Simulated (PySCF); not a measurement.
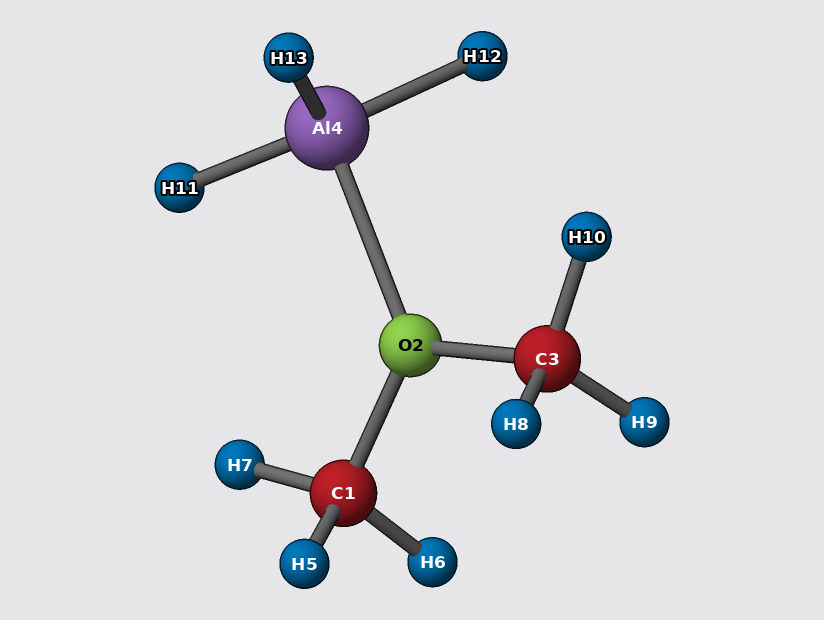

The questions are on IAO charges. The geometry was computed by an optimisation with PBE0-D3(BJ)/def2-SVP. No frequency run is at hand to confirm it as a minimum. Method: PBE0/pcSseg-1 in acetone (IEF-PCM) (PySCF 2.14.0).

Q: Which atom carries the highest charge (most positive or least negative)?

A: Al4 (0.51 e).

Q: And the lowest?

A: O2 (−0.32 e).

Give the IAO charges atom by atom.

```tsv
atom	value (e)
C1	−0.20
O2	−0.32
C3	−0.20
Al4	0.51
H5	0.16
H6	0.16
H7	0.17
H8	0.16
H9	0.16
H10	0.17
H11	−0.25
H12	−0.25
H13	−0.25
```

Run time: the PBE0/pcSseg-1 NMR shielding run behind this (13 atoms in its input) took 25 s of wall time on one thread (processor not recorded).
